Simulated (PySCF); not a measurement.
```xyz
15

F    -3.2581    0.8988    0.7808
C    -3.2269    0.1349   -0.3557
C    -2.1356    0.6395   -1.3044
C    -0.8180    0.3742   -0.7831
C     0.2614    0.1307   -0.2994
C     1.4837   -0.1303    0.2204
C     2.5690   -0.3659    0.6946
C     3.8763   -0.6420    1.2545
F     3.8026   -1.3246    2.4102
F     4.6404   -1.3750    0.4245
F     4.5661    0.4821    1.5154
H    -3.0433   -0.8977   -0.0416
H    -4.2138    0.2222   -0.8223
H    -2.2571    1.7178   -1.4441
H    -2.2510    0.1436   -2.2717
```

Geometry: GFN2-xTB.

Theory: PySCF 2.14.0, PBE0/pcSseg-1, SCF density, gas phase, non-relativistic.

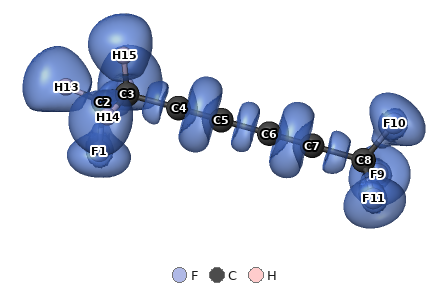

C₇H₄F₄ (SMILES FCCC#CC#CC(F)(F)F). Isosurface of the ELF at 0.75 (blue), seen at an oblique angle. Core shells and regions of very low density are left out.

**Describe the localisation domains.**

At this value the surface marks out six regions between bonded C–C atoms (shared pairs), four regions around hydrogen nuclei and four regions on F in which the atom's valence shell and bonds are merged.

Values along some short contacts:
C–C (1.21 Å): the ELF peaks at about 0.85 between the atoms (a multiple bond). C–F (1.34 Å): the ELF peaks at about 0.85 between the atoms: a shared but strongly polarised pair.

The PBE0/pcSseg-1 NMR shielding run behind this (15 atoms in its input) took 72 s of wall time on one thread (processor not recorded).
